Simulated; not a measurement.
**Ti2Cd3P4: what a guessed cell relaxes into**

The task: take a trial cell of Ti2Cd3P4 to zero force and stress.

Program: an electronic-structure code. Level of theory: DFT PBE, scalar-relativistic, plane waves, PAW. These are calculated values, not measurements.

## 1. The system as given

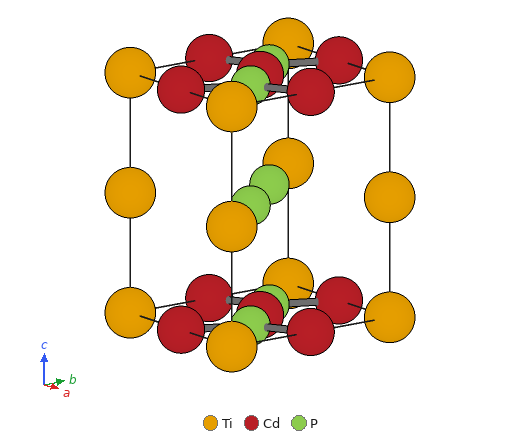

Start, viewed slightly off an axis; titanium amber, cadmium red, phosphorus green. Atoms on the faces are drawn again on the opposite ones.

As a file:

```xyz
9
Lattice="6.4510 0.0000 0.0000 -3.2255 5.5867 0.0000 0.0000 0.0000 5.9836" Properties=species:S:1:pos:R:3 pbc="T T T"
Ti    0.0000    0.0000    0.0000
Ti    0.0000    0.0000    2.9918
Cd    3.2255    0.0000    0.0000
Cd   -1.6128    2.7934    0.0000
Cd    1.6128    2.7934    0.0000
P     0.0000    3.7245    0.0000
P     3.2255    1.8622    0.0000
P     0.0000    3.7245    2.9918
P     3.2255    1.8622    2.9918
```

Recipe of the guess: random cell by space group and Wyckoff sites (P6/mmm, No. 191). The dimensions are guesses.

## 2. Probe: one point on a coarse mesh

Input file input.yaml:

```yaml
crystal:
  lattice:
    - [6.45100647, 0.0, 0.0]
    - [-3.22550324, 5.58673548, 0.0]
    - [0.0, 0.0, 5.98364665]
  atoms:
    - { symbol: Ti, position: [0.0, 0.0, 0.0] }
    - { symbol: Ti, position: [0.0, 0.0, 0.5] }
    - { symbol: Cd, position: [0.5, 0.0, 0.0] }
    - { symbol: Cd, position: [0.0, 0.5, 0.0] }
    - { symbol: Cd, position: [0.5, 0.5, 0.0] }
    - { symbol: P, position: [0.33333333, 0.66666667, 0.0] }
    - { symbol: P, position: [0.66666667, 0.33333333, 0.0] }
    - { symbol: P, position: [0.33333333, 0.66666667, 0.5] }
    - { symbol: P, position: [0.66666667, 0.33333333, 0.5] }
basis:
  ecutwfc: 420
kpoints:
  mp_grid: { grid: [3, 3, 4] }
hamiltonian:
  xc: pbe
scf:
  occupations: { method: gaussian, width: 0.1 }
  lower_state_search: "off"
output:
  forces: true
  stress: true
  eigenvalues: true
```

On the command line:

```console
dft run input.yaml --threads 1 --pin off --max-ram 2560MiB --backend cpu --events-out ev --progress --plain --runs-dir out
```

Log, shortened:

```text
[...]
SCF converged after 10 iterations
Free energy (F): -32755.446770 eV
[...]
E sigma→0 (E₀):  -32755.396210 eV
Entropy (-TS):   -0.101121 eV (-11.236 meV/atom)
Fermi energy:    8.414287 eV
[...]
--- Forces (eV/Å), atoms counted from 1 ---
  atom   1  Ti     0.00000000     0.00000000     0.00000000
  atom   2  Ti     0.00000000     0.00000000     0.00000000
  atom   3  Cd    -0.00000000     0.00000000     0.00000000
  atom   4  Cd    -0.00000000     0.00000000     0.00000000
  atom   5  Cd    -0.00000000     0.00000000     0.00000000
  atom   6  P     -0.00000000    -0.00000000     0.00000000
  atom   7  P      0.00000000     0.00000000     0.00000000
  atom   8  P     -0.00000000    -0.00000000     0.00000000
[...]
--- Stress (GPa, compression-positive) ---
       64.884159       0.000000       0.000000
        0.000000      64.884159       0.000000
        0.000000       0.000000      -8.318337
  P = ⅓ Tr σ = 40.4833 GPa (404.833 kbar)
--- Band table (eV; the first three rows and the last of 9) ---
[...]
```

Run time: 8.4 s. Hardware: 1 thread of Arm Neoverse V1, shared host; peak memory 0.48 GiB.

The probe gives pressure 40.5 GPa, largest force 0.00 eV/Å, gap on this mesh none (metal). A guess like this is first relaxed loosely on the coarse mesh.

## 3. Rough relaxation on the coarse mesh

input.yaml, as its differences from that of step 2:

```diff
@@ -28 +28,6 @@
   eigenvalues: true
+relax:
+  adjacent_minimum: "off"
+  f_tol: 0.04
+  max_steps: 70
+  cell: { stress_tol: 0.4 }
```

On the command line:

```console
dft run input.yaml --threads 1 --pin off --max-ram 2560MiB --backend cpu --events-out ev --progress --plain --runs-dir out
```

Log:

```text
Warning: RAYON_NUM_THREADS=1 ignored (pool sized by the plan → 1); use --threads N
Engine: dft, aarch64-unknown-linux-gnu
Pseudopotentials: kind: paw
Pseudopotential: Ti, paw, valence charge 12, recommended cutoff 420 eV (normal), Ti.paw
Pseudopotential: Cd, paw, valence charge 20, recommended cutoff 420 eV (normal), Cd.paw
Pseudopotential: P, paw, valence charge 5, recommended cutoff 420 eV (normal), P.paw
Functional definition: PBE
  parameter kappa = 0.804
  parameter beta = 0.06672455060314922
  exchange = pbe_x(kappa = kappa, mu = beta*pi^2/3)
  correlation = pbe_c(beta = beta)
Crystal: 9 atoms, lattice volume = 215.651 Å³
Basis set: ecut = 420 eV, 4231 PW (Γ), exchange–correlation on 90×90×80 points (8 copies of the dense FFT grid, shifted against one another)
Bands: 63, of which v1, the nominal top of the filled ones, is band 52 counted from 1 (51 counted from 0)
Symmetry: 24 space group operations
Space group: P6/mmm (ITA 191), of the structure as read, at distance tolerance 6.0e-5 Å
k-points: 9 of 36
Non-local potential: Ti, projectors of the file, l = 0: 3, l = 1: 2, l = 2: 3, l = 3: 1
Non-local potential: Cd, projectors of the file, l = 0: 3, l = 1: 2, l = 2: 2, l = 3: 1
Non-local potential: P, projectors of the file, l = 0: 2, l = 1: 2, l = 2: 2
PAW form: soft (Blöchl's): semilocal exchange-correlation on the pseudo side does not see the compensation charge
PAW one-centre angular grid: Ti, 590 points (default); XC on 64 Gauss nodes
PAW one-centre angular grid: Cd, 590 points (default); XC on 64 Gauss nodes
PAW one-centre angular grid: P, 110 points (default); XC on 64 Gauss nodes
Initial density: superposition of atomic densities (neutral atoms: chi_scale 0, normalization atom), corrected by the library's trained network
Initial wavefunctions: pseudopotential atomic-orbital guess
Functional: x = pbe(κ = 0.804, μ = 0.2195149727645171), c = pbe(β = 0.06672455060314922)
SCF iter   1: F=—  HF=-32755.620475 eV  |F-HF|=—  |Δ(HF+E_count)|=         —  Δρ=3.09e-2  dr2=4.94e0  ethr=1.77e-3  ⟨swp⟩=7.4  Hψ=2392  notcnv=0
preconditioner: auto → Kerker (q_TF=auto, 2.416 Å⁻¹)  [metal: Δε(μ)=0.029 eV  Ē_g=8.697 eV  σ=0.100 eV  W_gap=0.16  n_scr=58 (ndim 8)  ℏωp=20.2 eV  f_vac=0.000  D(μ)=15.20/eV (n_scr^D=162)]
SCF iter   2: F=—  HF=-32755.482179 eV  |F-HF|=—  |Δ(HF+E_count)|=   1.38e-1  Δρ=1.56e-2  dr2=1.32e0  ethr=1.77e-3  ⟨swp⟩=1.9  Hψ=695  notcnv=0  defer=2
SCF iter   3: F=—  HF=-32755.453517 eV  |F-HF|=—  |Δ(HF+E_count)|=   2.87e-2  Δρ=6.74e-3  dr2=2.21e-1  ethr=1.27e-3  ⟨swp⟩=1.3  Hψ=556  notcnv=0  defer=5
SCF iter   4: F=—  HF=-32755.449382 eV  |F-HF|=—  |Δ(HF+E_count)|=   4.14e-3  Δρ=3.55e-3  dr2=5.29e-2  ethr=2.12e-4  ⟨swp⟩=2.0  Hψ=613  notcnv=0  defer=6
SCF iter   5: F=—  HF=-32755.447221 eV  |F-HF|=—  |Δ(HF+E_count)|=   2.16e-3  Δρ=1.54e-3  dr2=1.19e-2  ethr=5.09e-5  ⟨swp⟩=1.9  Hψ=604  notcnv=0  defer=6
SCF iter   6: F=—  HF=-32755.446872 eV  |F-HF|=—  |Δ(HF+E_count)|=   3.49e-4  Δρ=6.23e-4  dr2=1.77e-3  ethr=1.15e-5  ⟨swp⟩=1.9  Hψ=622  notcnv=0  defer=6
SCF iter   7: F=—  HF=-32755.446807 eV  |F-HF|=—  |Δ(HF+E_count)|=   6.46e-5  Δρ=1.58e-4  dr2=1.19e-4  ethr=1.70e-6  ⟨swp⟩=1.9  Hψ=661  notcnv=0  defer=6
SCF iter   8: F=—  HF=-32755.446811 eV  |F-HF|=—  |Δ(HF+E_count)|=   3.92e-6  Δρ=6.97e-5  dr2=2.35e-5  ethr=1.14e-7  ⟨swp⟩=1.7  Hψ=591  notcnv=0  defer=6
SCF iter   9: F=—  HF=-32755.446770 eV  |F-HF|=—  |Δ(HF+E_count)|=   4.11e-5  Δρ=1.83e-5  dr2=1.64e-6  ethr=2.26e-8  ⟨swp⟩=2.0  Hψ=624  notcnv=0  defer=5
SCF iter  10: F=-32755.446770 eV  HF=-32755.446770 eV  |F-HF|=9.67e-9  |Δ(HF+E_count)|=   4.33e-8  Δρ=2.18e-6  dr2=1.60e-8  ethr=9.62e-11  ⟨swp⟩=9.3  Hψ=2370  notcnv=0
SCF 1 converged in 10 iterations: F = -32755.446770 eV  dr2 = 1.60e-8
relax step   1: F+E_penalty+E_count = -32755.44677014 eV  Δ(F+E_penalty+E_count) = +0.000e0 eV  max|allowed force component| = 4.575e-16 eV/Å  Δτ_max = 0.0000 Å  P = +40.483 GPa  Ω = 215.651 Å³  (10 SCF iters, dr2 threshold 1.00e-7 eV, accepted)
[... from here on, the SCF cycles and remarks between the steps are left out ...]
relax step   2: F+E_penalty+E_count = -32762.42601768 eV  Δ(F+E_penalty+E_count) = -6.979e0 eV  max|allowed force component| = 1.362e-16 eV/Å  Δτ_max = 0.0000 Å  P = +23.903 GPa  Ω = 235.339 Å³  energy of the carried Pulay correction = -4.899e-3 eV  (10 SCF iters, dr2 threshold 9.00e-7 eV, accepted)
relax step   3: F+E_penalty+E_count = -32767.00476233 eV  Δ(F+E_penalty+E_count) = -4.579e0 eV  max|allowed force component| = 7.196e-17 eV/Å  Δτ_max = 0.0000 Å  P = +13.120 GPa  Ω = 252.799 Å³  energy of the carried Pulay correction = -9.050e-3 eV  (9 SCF iters, dr2 threshold 9.00e-7 eV, accepted)
relax step   4: F+E_penalty+E_count = -32769.96196034 eV  Δ(F+E_penalty+E_count) = -2.957e0 eV  max|allowed force component| = 1.481e-16 eV/Å  Δτ_max = 0.0000 Å  P = +5.995 GPa  Ω = 265.432 Å³  energy of the carried Pulay correction = -1.211e-2 eV  (8 SCF iters, dr2 threshold 9.00e-7 eV, accepted)
relax step   5: F+E_penalty+E_count = -32771.55556763 eV  Δ(F+E_penalty+E_count) = -1.594e0 eV  max|allowed force component| = 8.622e-17 eV/Å  Δτ_max = 0.0000 Å  P = +2.461 GPa  Ω = 267.324 Å³  energy of the carried Pulay correction = -1.298e-2 eV  (9 SCF iters, dr2 threshold 9.00e-7 eV, accepted)
relax step   6: F+E_penalty+E_count = -32772.63274513 eV  Δ(F+E_penalty+E_count) = -1.077e0 eV  max|allowed force component| = 8.172e-17 eV/Å  Δτ_max = 0.0000 Å  P = +0.817 GPa  Ω = 262.164 Å³  energy of the carried Pulay correction = -1.239e-2 eV  (8 SCF iters, dr2 threshold 9.00e-7 eV, accepted)
relax step   7: F+E_penalty+E_count = -32773.58527603 eV  Δ(F+E_penalty+E_count) = -9.525e-1 eV  max|allowed force component| = 7.401e-17 eV/Å  Δτ_max = 0.0000 Å  P = +0.461 GPa  Ω = 253.649 Å³  energy of the carried Pulay correction = -1.103e-2 eV  (8 SCF iters, dr2 threshold 9.00e-7 eV, accepted)
relax step   8: F+E_penalty+E_count = -32773.73503059 eV  Δ(F+E_penalty+E_count) = -1.498e-1 eV  max|allowed force component| = 1.927e-17 eV/Å  Δτ_max = 0.0000 Å  P = +2.506 GPa  Ω = 244.151 Å³  energy of the carried Pulay correction = -9.390e-3 eV  (9 SCF iters, dr2 threshold 9.00e-7 eV, accepted)
relax step   9: F+E_penalty+E_count = -32773.82527511 eV  Δ(F+E_penalty+E_count) = -9.024e-2 eV  max|allowed force component| = 2.853e-17 eV/Å  Δτ_max = 0.0000 Å  P = -1.346 GPa  Ω = 256.292 Å³  energy of the carried Pulay correction = -1.192e-2 eV  (10 SCF iters, dr2 threshold 9.00e-7 eV, accepted)
relax step  10: F+E_penalty+E_count = -32773.84990806 eV  Δ(F+E_penalty+E_count) = -2.463e-2 eV  max|allowed force component| = 4.832e-17 eV/Å  Δτ_max = 0.0000 Å  P = -0.098 GPa  Ω = 252.491 Å³  energy of the carried Pulay correction = -1.108e-2 eV  (6 SCF iters, dr2 threshold 9.00e-7 eV, accepted)
relax step  11: F+E_penalty+E_count = -32774.55559988 eV  Δ(F+E_penalty+E_count) = -7.057e-1 eV  max|allowed force component| = 3.572e-17 eV/Å  Δτ_max = 0.0000 Å  P = +3.676 GPa  Ω = 252.491 Å³  stress off target by 5.32e0 GPa  SCF on the basis re-selected at this cell (its energy is not comparable with the rows above)  (9 SCF iters)
relax step  12: F+E_penalty+E_count = -32774.82482075 eV  Δ(F+E_penalty+E_count) = -2.692e-1 eV  max|allowed force component| = 2.287e-17 eV/Å  Δτ_max = 0.0000 Å  P = +1.760 GPa  Ω = 263.947 Å³  energy of the carried Pulay correction = -2.728e-3 eV  (9 SCF iters, dr2 threshold 9.00e-7 eV, accepted)
relax step  13: F+E_penalty+E_count = -32774.93844579 eV  Δ(F+E_penalty+E_count) = -1.136e-1 eV  max|allowed force component| = 1.825e-17 eV/Å  Δτ_max = 0.0000 Å  P = +0.382 GPa  Ω = 275.565 Å³  energy of the carried Pulay correction = -6.639e-3 eV  (9 SCF iters, dr2 threshold 9.00e-7 eV, accepted)
relax step  14: F+E_penalty+E_count = -32774.94537163 eV  Δ(F+E_penalty+E_count) = -6.926e-3 eV  max|allowed force component| = 1.156e-17 eV/Å  Δτ_max = 0.0000 Å  P = +0.065 GPa  Ω = 279.065 Å³  energy of the carried Pulay correction = -8.092e-3 eV  (7 SCF iters, dr2 threshold 9.00e-7 eV, accepted)
relax step  15: F+E_penalty+E_count = -32774.95136248 eV  Δ(F+E_penalty+E_count) = -5.991e-3 eV  max|allowed force component| = 8.995e-18 eV/Å  Δτ_max = 0.0000 Å  P = +0.041 GPa  Ω = 279.065 Å³  stress off target by 8.55e-2 GPa  SCF on the basis re-selected at this cell (its energy is not comparable with the rows above)  (7 SCF iters)
basis re-selected at this cell: Δ(F+E_penalty+E_count) = -5.991e-3 eV, ΔP = -0.024 GPa vs the last step (what re-selecting the basis moved, of the pressure what is left beyond the Pulay correction that the steps carried, after the strain that the cell walked since its last selection, with what the two solves' SCF thresholds leave and, on support functions, any second-order correction that the steps lacked; it is no measure of the basis error at this ecutwfc). The dense FFT grid was sized anew with the basis: this SCF ran on 60×60×32 points, the steps before it on 54×54×32, so part of this shift can come from that change (see relax.cell in the input reference). This SCF's stress stands 8.55e-2 GPa from its target on what of the cell is left free (relax.cell.stress_tol is 4.00e-1 GPa) and its largest allowed force component is 8.99e-18 eV/Å (relax.f_tol is 4.00e-2 eV/Å): within both
SCF converged after 7 iterations
Free energy (F): -32774.951362 eV
Harris-Foulkes:  -32774.951362 eV  (|F-HF|=6.04e-10)
Internal energy: -32774.881087 eV  (E = F + TS)
E sigma→0 (E₀):  -32774.916225 eV
Entropy (-TS):   -0.070276 eV (-7.808 meV/atom)
Fermi energy:    5.711136 eV
--- Per-component energies (eV) ---
  E_band       = -2215.487683
  E_kinetic    = 2337.917649
  E_local      = -16490.409037  (includes V_loc(G=0)·N_el)
  E_nonlocal   = 258.887793
  E_hartree    = 7407.578782
  E_xc         = -961.965271
  E_vxc        = -1139.467738  (∫ρ·V_xc dr)
  E_paw        = -16625.248689  (= ΣΔE_a)
  E_vpaw       = -1997.573701  (= ΣTr[D̂ρ^β])
  E_aug_tail   = 0.000300  (compensation charges beyond the density's cutoff)
  E_ewald      = -8701.642614
  E_smearing   = -0.070276  (= −TS)
  E_closure    = 0.000000  (closes the sum)
  Σ components = -32774.951362   (vs F -32774.951362, Δ=0.00e0)
--- Forces (eV/Å), atoms counted from 1 ---
  atom   1  Ti    -0.00000000    -0.00000000     0.00000000
  atom   2  Ti    -0.00000000    -0.00000000     0.00000000
  atom   3  Cd     0.00000000     0.00000000     0.00000000
  atom   4  Cd     0.00000000     0.00000000     0.00000000
  atom   5  Cd     0.00000000     0.00000000     0.00000000
  atom   6  P      0.00000000     0.00000000     0.00000000
  atom   7  P     -0.00000000    -0.00000000     0.00000000
  atom   8  P     -0.00000000    -0.00000000     0.00000000
  atom   9  P     -0.00000000     0.00000000     0.00000000
  max |Σ_I F_I| component: 8.10e-18 eV/Å
--- Stress (GPa, compression-positive) ---
        0.085532       0.000000       0.000000
       -0.000000       0.085532       0.000000
        0.000000       0.000000      -0.047416
  P = ⅓ Tr σ = 0.0412 GPa (0.412 kbar)
--- Band table (eV; the first three rows and the last of 9) ---
  k-point 0: bands = ["-97.2645", "-97.2645", "-97.2645", "-58.3575", "-58.3573", "-58.3573", "-58.3278", "-58.3278", "-58.3277", "-58.2840", "-58.2840", "-58.2840", "-51.3260", "-50.8197", "-28.3554", "-27.7471", "-27.7471", "-27.3990", "-27.3990", "-25.8134", "-7.8905", "-7.2703", "-3.9041", "-3.9041", "-3.5418", "-3.5100", "-3.2769", "-3.2769", "-3.1768", "-3.1768", "-3.1196", "-3.0531", "-3.0531", "-3.0238", "-3.0238", "-3.0123", "-3.0070", "-0.7129", "-0.4907", "0.0067", "0.2399", "0.5610", "0.5610", "1.4011", "1.4011", "2.9926", "4.1540", "4.3498", "4.3498", "5.7974", "5.7974", "5.9404", "5.9404", "6.2124", "6.5621", "6.5621", "6.8455", "6.8455", "7.4274", "7.4274", "8.5222", "8.5222", "8.7030"]
[... 3 lines left out ...]
--- Relaxed structure (13 steps of the walk, 13 accepted, 2 SCFs on fresh bases) ---
  F+E_penalty+E_count = -32774.95136248 eV   max|allowed force component| = 8.995e-18 eV/Å   (the final SCF, on the basis selected at the relaxed cell)
  cell:  # Å, volume = 279.0648 Å³
    - [8.411781864533587, 3.7641757388434805e-9, 0.0]
    - [-4.205890935526665, 7.28481678389723, 0.0]
    - [0.0, 0.0, 4.554057398850476]
  atoms:
    - { symbol: Ti, position: [1.937848435801992e-34, 1.3007272356953383e-34, 0.0] }
    - { symbol: Ti, position: [6.545022835522702e-35, 2.0189201860920336e-35, 0.49999999999999983] }
    - { symbol: Cd, position: [0.49999999999999994, 0.0, 0.0] }
    - { symbol: Cd, position: [0.0, 0.49999999999999983, 0.0] }
    - { symbol: Cd, position: [0.49999999999999994, 0.4999999999999999, 0.0] }
    - { symbol: P, position: [0.3333333333333333, 0.6666666666666665, 0.0] }
    - { symbol: P, position: [0.6666666666666665, 0.33333333333333326, 0.0] }
    - { symbol: P, position: [0.3333333333333333, 0.6666666666666665, 0.49999999999999983] }
    - { symbol: P, position: [0.6666666666666665, 0.33333333333333326, 0.49999999999999983] }
```

Run time: 2.7 min. Hardware: 1 thread of Arm Neoverse V1, shared host; peak memory 0.57 GiB.

The steps of the relaxation:

| step | energy from step 1 (eV/cell) | largest force component (eV/Å) | pressure (GPa) | volume (Å³) |
| --- | --- | --- | --- | --- |
| 1 | 0.0000 | 0.0000 | 40.48 | 215.65 |
| 2 | -6.9792 | 0.0000 | 23.90 | 235.34 |
| 3 | -11.5580 | 0.0000 | 13.12 | 252.80 |
| 4 | -14.5152 | 0.0000 | 6.00 | 265.43 |
| 5 | -16.1088 | 0.0000 | 2.46 | 267.32 |
| 6 | -17.1860 | 0.0000 | 0.82 | 262.16 |
| 7 | -18.1385 | 0.0000 | 0.46 | 253.65 |
| 8 | -18.2883 | 0.0000 | 2.51 | 244.15 |
| 9 | -18.3785 | 0.0000 | -1.35 | 256.29 |
| 10 | -18.4031 | 0.0000 | -0.10 | 252.49 |
| 11 | -19.1088 | 0.0000 | 3.68 | 252.49 |
| 12 | -19.3781 | 0.0000 | 1.76 | 263.95 |
| 13 | -19.4917 | 0.0000 | 0.38 | 275.56 |
| 14 | -19.4986 | 0.0000 | 0.07 | 279.06 |
| 15 | -19.5046 | 0.0000 | 0.04 | 279.06 |

Step 1 is the start. Steps 11, 15 each repeat the geometry before them on a plane-wave basis chosen anew, so the energy can jump there without any move.

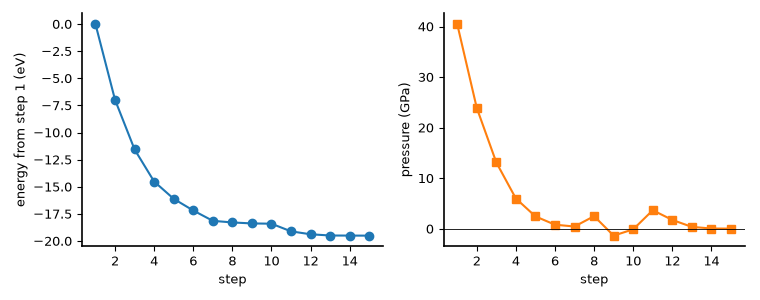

Energy and pressure along the relaxation.

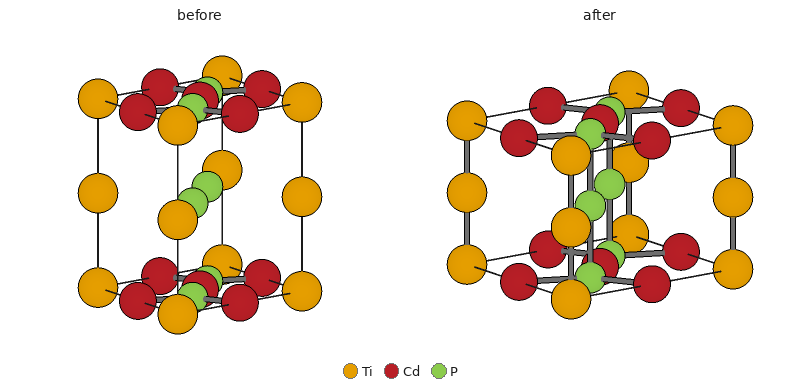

The structure before (left) and after (right) the relaxation, drawn at the same scale.

|  | before | after | change |
| --- | --- | --- | --- |
| a (Å) | 6.451 | 8.412 | +30.4 % |
| b (Å) | 6.451 | 8.412 | +30.4 % |
| c (Å) | 5.984 | 4.554 | -23.9 % |
| volume (Å³/atom) | 23.96 | 31.01 | +29.4 % |
| shortest distance (Å) | 1.862 | 2.277 | +22.3 % |
| space group (0.01 Å) | P6/mmm | P6/mmm | same |

The run keeps the 24 symmetry operations of the start, so it could not have lowered the symmetry.

## 4. Spin check on a coarse mesh

Input file input.yaml:

```yaml
crystal:
  lattice:
    - [8.4117818645, 0.0, 0.0]
    - [-4.2058909323, 7.2848167858, 0.0]
    - [0.0, 0.0, 4.5540573989]
  atoms:
    - { symbol: Ti, position: [0.0, 0.0, 0.0], spin: 1.0 }
    - { symbol: Ti, position: [0.0, 0.0, 0.5], spin: 1.0 }
    - { symbol: Cd, position: [0.5, 0.0, 0.0] }
    - { symbol: Cd, position: [0.0, 0.5, 0.0] }
    - { symbol: Cd, position: [0.5, 0.5, 0.0] }
    - { symbol: P, position: [0.3333333333, 0.6666666667, 0.0] }
    - { symbol: P, position: [0.6666666667, 0.3333333333, 0.0] }
    - { symbol: P, position: [0.3333333333, 0.6666666667, 0.5] }
    - { symbol: P, position: [0.6666666667, 0.3333333333, 0.5] }
basis:
  ecutwfc: 420
kpoints:
  mp_grid: { grid: [3, 3, 4] }
hamiltonian:
  xc: pbe
scf:
  occupations: { method: gaussian, width: 0.1 }
  lower_state_search: "off"
output:
  forces: true
  stress: true
  eigenvalues: true
  populations: true
magnetization:
  spin_polarized: true
```

On the command line:

```console
dft run input.yaml --threads 1 --pin off --max-ram 2560MiB --backend cpu --events-out ev --progress --plain --runs-dir out
```

Log, shortened:

```text
[...]
SCF converged after 24 iterations
Magnetization: 1.1438 μB (52.5719 up, 51.4281 down)
Absolute magnetization: 1.4202 μB (∫|ρ↑−ρ↓|, with the PAW one-centre terms)
Spin contamination: 0.1688 ħ² per cell (⟨S²⟩ above its minimum at these occupations)
[...]
Free energy (F): -32774.973764 eV
[...]
E sigma→0 (E₀):  -32774.951064 eV
Entropy (-TS):   -0.045399 eV (-5.044 meV/atom)
Fermi energy:    5.717599 eV
[...]
--- Forces (eV/Å), atoms counted from 1 ---
  atom   1  Ti     0.00000000     0.00000000     0.00000000
  atom   2  Ti    -0.00000000    -0.00000000     0.00000000
  atom   3  Cd    -0.00000000     0.00000000     0.00000000
  atom   4  Cd     0.00000000     0.00000000     0.00000000
  atom   5  Cd     0.00000000    -0.00000000     0.00000000
  atom   6  P     -0.00000000    -0.00000000     0.00000000
  atom   7  P      0.00000000     0.00000000    -0.00000000
  atom   8  P     -0.00000000     0.00000000    -0.00000000
[...]
--- Stress (GPa, compression-positive) ---
        0.187097       0.000000      -0.000000
        0.000000       0.187097      -0.000000
       -0.000000      -0.000000       0.115311
  P = ⅓ Tr σ = 0.1632 GPa (1.632 kbar)
--- Band table (eV; the first three rows and the last of 18) ---
[...]
--- Löwdin populations: 9 sites ---
  site symbol       q [e]    m [muB]
     0     Ti     11.9998     0.3617
     1     Ti     11.8459     0.8175
     2     Cd     18.9653    -0.0056
     3     Cd     18.9653    -0.0056
     4     Cd     18.9653    -0.0056
     5      P      5.4939     0.0027
     6      P      5.4939     0.0027
     7      P      5.5299    -0.0649
     8      P      5.5299    -0.0649
  spilling = 0.011642 (of n_electrons = 104.000000)
```

Wall time 63 s (1 thread of Arm Neoverse V1, shared host); peak memory 0.7 GiB.

By site:

```
atom  moment in the atom's sphere (μB)  Löwdin electrons
 Ti1                              0.19             12.00
 Ti2                              0.42             11.85
 Cd3                              0.00             18.97
 Cd4                              0.00             18.97
 Cd5                              0.00             18.97
  P6                              0.00              5.49
  P7                              0.00              5.49
  P8                             -0.03              5.53
  P9                             -0.03              5.53
```

The Löwdin counts miss 1.21 of the 104 electrons, which the atomic orbitals do not span, so they are no charges.

The same cell is solved with trial moments on Ti. The largest site moment that stays is 0.42 μB and the cell's total 1.14 μB. The workflow keeps spin only above 0.25 μB on a site, so spin is kept from here on.

(Continued in part 2 of 2.)
